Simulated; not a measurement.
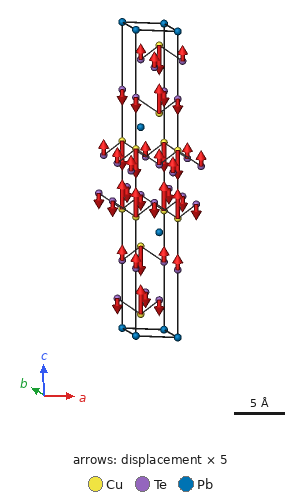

A relaxation of crystalline Cu2Te2Pb (built on the Bi2Te2S-166 type type). The starting structure is drawn; red arrows show the displacements (the part carried along by the change of the cell is left out), 5 times their true length.

The picture is a ball-and-stick view of the conventional cell (3 times the calculation's cell), seen slightly off an axis. Lengths and directions refer to the drawn axes.

These are results of DFT, PBEsol, plane waves, PAW, not measurements.

Input
```yaml
crystal:
  lattice:
    - [2.13767917, 1.23418964, 10.42036561]
    - [-2.13767917, 1.23418964, 10.42036561]
    - [0.0, -2.46837929, 10.42036561]
  atoms:
    - { symbol: Cu, position: [0.388809, 0.388809, 0.388809] }
    - { symbol: Cu, position: [0.611191, 0.611191, 0.611191] }
    - { symbol: Te, position: [0.77892574, 0.77892574, 0.77892574] }
    - { symbol: Te, position: [0.22107426, 0.22107426, 0.22107426] }
    - { symbol: Pb, position: [0.0, 0.0, 0.0] }
kpoints:
  mp_grid: { grid: [6, 6, 6] }
hamiltonian:
  xc: pbesol
scf:
  occupations: { method: fermi_dirac, width: 0.03 }
relax:
  f_tol: 0.01
  cell: {}
  max_steps: 120
```

Command:
```bash
dft run input.yaml --threads 2 --pin off --max-ram 2211MiB --backend cpu --events-out ev --progress --plain --runs-dir out
```

What did the optimiser do to the structure, and how much energy did it gain?

Answer. Over 12 accepted moves (14 points after the start) the energy falls by 694 meV per atom. The largest force component goes from 1.8 to 0.0026 eV/Å. The pressure goes from −10.40 to 0.01 GPa. The line search rejected the trial step at point 8 of the run. At 1 point the geometry stayed and the basis and grid were re-selected for the new cell (energy shift of 0.8 meV per atom at most each time). The largest moves relative to the cell, 0.62 Å, are those of Cu1 and Cu2. Cu2 goes along −c. Largest moves by element: Cu 0.62 Å, Te 0.33 Å. Pb stays in place. Cell: a = b 4.275 → 4.332 Å (+1.3 %), c 31.261 → 23.126 Å (−26.0 %). Volume −24.1 %. Some distances before and after: Te3–Pb5 4.290 → 3.372 Å, Cu1–Te3 3.040 → 2.527 Å. New bonds form: Te3–Pb5 (4.29 → 3.37 Å), Te4–Pb5 (4.29 → 3.37 Å). Among the angles between lasting bonds that change: Cu2–Te4–Cu2 89.4° → 118.0°, Te4–Cu2–Te4 89.4° → 118.0°. The space group stays R-3m (No. 166). Cost: 4.6 min on 2 threads of Intel(R) Xeon(R) Processor @ 2.50GHz (Skylake/Cascade Lake), with other jobs on the host, peak memory 0.62 GiB.

Limits of the set-up: layers or molecules are held without a dispersion correction, so their spacing is unreliable.
